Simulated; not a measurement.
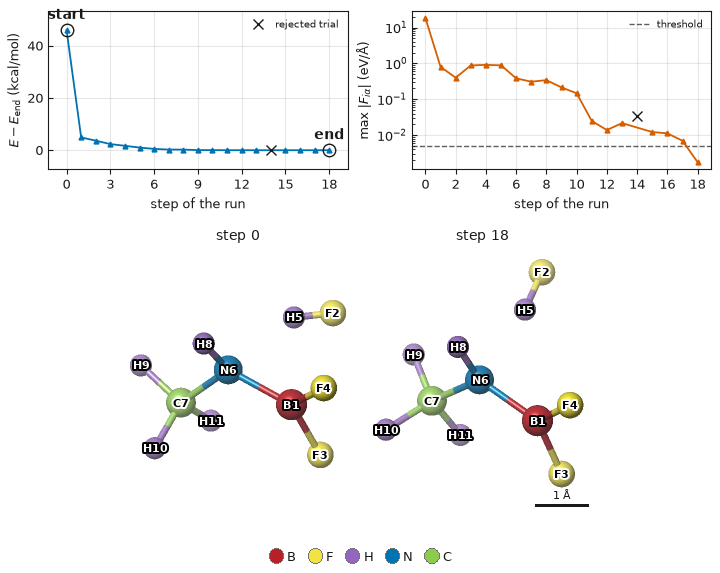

First and last geometry of a relaxation of CH5BF3N (started from a transition state, displaced along its imaginary mode), with the history of the run. Style: ball-and-stick. Shown at a tilt.

Method: RKS PBE0-D4/def2-TZVP. (force threshold 0.005 eV/Å; at most 200 steps)

Q: Read the history and describe the run.

A: It converged. After 17 accepted moves (18 points after the start) the energy has fallen by 46.0 kcal/mol. Largest force component: 18 eV/Å at the start, 0.0018 eV/Å at the end. The line search rejected the trial step at point 14 of the run, counted from 0. The atom that moves furthest after the best rigid fit is F2 (1.15 Å). By element the largest moves are F 1.15 Å, H 0.62 Å, B 0.35 Å, N 0.26 Å, C 0.14 Å. Near-neighbour distances that change, for instance: F2–H5 0.749 → 0.941 Å, B1–F3 1.332 → 1.323 Å, B1–N6 1.419 → 1.411 Å, N6–C7 1.449 → 1.457 Å. Among the angles between lasting bonds that change: B1–N6–C7 120.2° → 124.0°. The run took 32 s on 8 threads of Arm Neoverse V2, with other jobs on the host.
